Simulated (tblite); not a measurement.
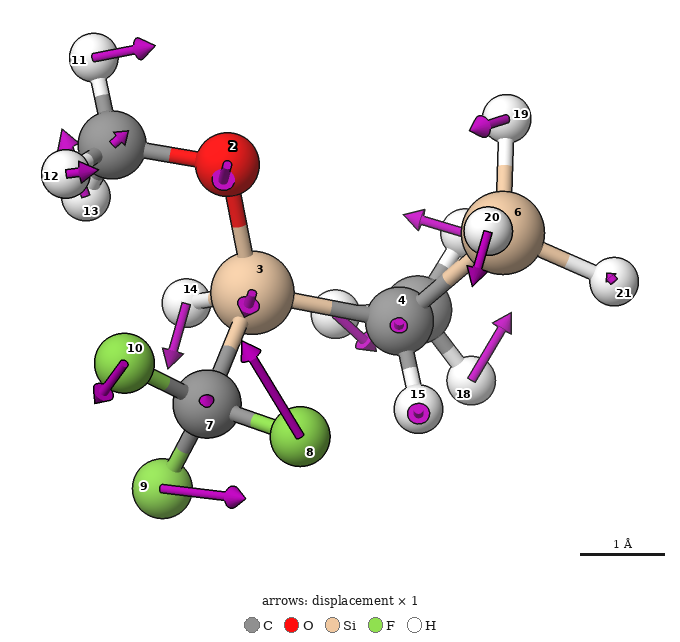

A relaxation of C$_{4}$H$_{11}$F$_{3}$OSi$_{2}$. The starting structure is drawn; purple arrows show the displacements, at their true length. The two geometries are superimposed by the best rigid fit.

Style: ball-and-stick. Shown at a tilt.

The calculation used GFN2-xTB geometry optimisation, gas phase (tblite). 

What happened in the run?

Answer. After 202 geometry steps the energy has fallen by 30.7 kcal/mol. The atom that moves furthest after the best rigid fit is an F atom (1.47 Å). By element the largest moves are F 1.47 Å, H 0.97 Å, O 0.75 Å, Si 0.46 Å, C 0.27 Å. Near-neighbour distances that change, for instance: C–Si 1.870 → 1.955 Å, O–Si 1.682 → 1.612 Å, C–Si 1.855 → 1.922 Å, C–Si 1.854 → 1.886 Å. Bond angles that change, for instance: C–O–Si 106.3° → 131.9°, C–Si–H 106.8° → 117.2°, O–Si–C 115.2° → 106.4°. Among other motions, groups turn about C–Si by about 50°, C–O by about 50°, C–C by about 45°. The run took 8 s on 1 thread of AMD EPYC 7571, on a shared host.
